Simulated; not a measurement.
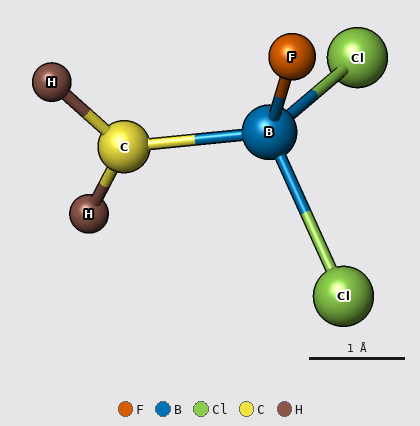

Figure 1. The structure as given in the input (ball-and-stick view, seen on its broad side). Bond lengths as drawn: B–C 1.58 Å, B–Cl 1.92 to 1.93 Å, B–F 1.39 Å and C–H 1.10 Å.

**CH$_{2}$BCl$_{2}$F (charge −1): single-point calculation**

The run: single-point calculation of CH$_{2}$BCl$_{2}$F, charge −1, multiplicity 2. Method and program: MP2/def2-SVP, UHF.

The geometry was optimised with PBE0/def2-SVP.

Log
```
Functional definition: HF
  name "HF"
  exchange = exact_x
  correlation = 0
840 factors; integrals over basis functions are off by at most 1.2e-3 eV
mean field evaluation 1: about -29437.7143 eV, gradient 1.7e1 eV
mean field evaluation 2: about -29437.8126 eV, gradient 1.7e1 eV
mean field evaluation 4: about -29439.7527 eV, gradient 2.1e0 eV
mean field evaluation 8: about -29439.8000 eV, gradient 3.4e-1 eV
mean field -29439.80205128 eV, -1081.8927703699 hartree, gradient 9.9e-6 eV, S^2 0.760917; 0 other end points of the search recorded, 0 dependent functions left out
13 core orbitals not correlated: weight in the atoms' cores, before any rotation towards them, 1.000 or more for the frozen orbitals, at most 0.000 for the correlated occupied ones
reference -29439.80205128 eV, -1081.8927703699 hartree; 16, 15 occupied and 59, 60 virtual orbitals, 840 factors
second order -17.87196194 eV of doubles, -0.00000000 eV of singles
Total energy: -29457.67401322 eV, -1082.5495528572 hartree
```

The run was set up as follows.

Input file
```yaml
crystal:
  periodic: [false, false, false]
  atoms:
    - {symbol: F, position_ang: [1.570256, -0.447359, 0.712777]}
    - {symbol: B, position_ang: [0.477867, -0.341866, -0.132783]}
    - {symbol: Cl, position_ang: [-0.172095, -2.104857, -0.521715]}
    - {symbol: C, position_ang: [-0.691752, 0.551022, 0.441784]}
    - {symbol: Cl, position_ang: [1.089651, 0.418438, -1.800253]}
    - {symbol: H, position_ang: [-0.533805, 1.238205, 1.285232]}
    - {symbol: H, position_ang: [-1.678923, 0.618417, -0.030742]}
basis:
  gaussian: {orbitals: def2-SVP}
total_charge: -1
magnetization: {spin_polarized: true, initial_magnetization: 1}
correlation: {method: mp2, frozen_orbitals: {B: 1, C: 1, Cl: 5, F: 1, H: 0}}
```

Run as:
```bash
dft run input.yaml --threads 1 --pin off --max-ram 3480MiB --events-out events.jsonl --progress --plain --runs-dir runs
```

Summary

| quantity | value |
| --- | --- |
| outcome | converged |
| total energy | −1082.549553 hartree |
| SCF energy | −1081.892770 hartree |
| MP2 energy | −1082.549553 hartree |
| correlation energy | −0.656782 hartree |
| basis functions | 88 |
| ⟨S²⟩ | 0.761 |
| SCF solution under orbital rotations | stable |
| hardware | 1 thread of Arm Neoverse V1, 24 GiB of memory available, shared host |
| wall time | 1.6 s |
| peak memory | 0.18 GiB |
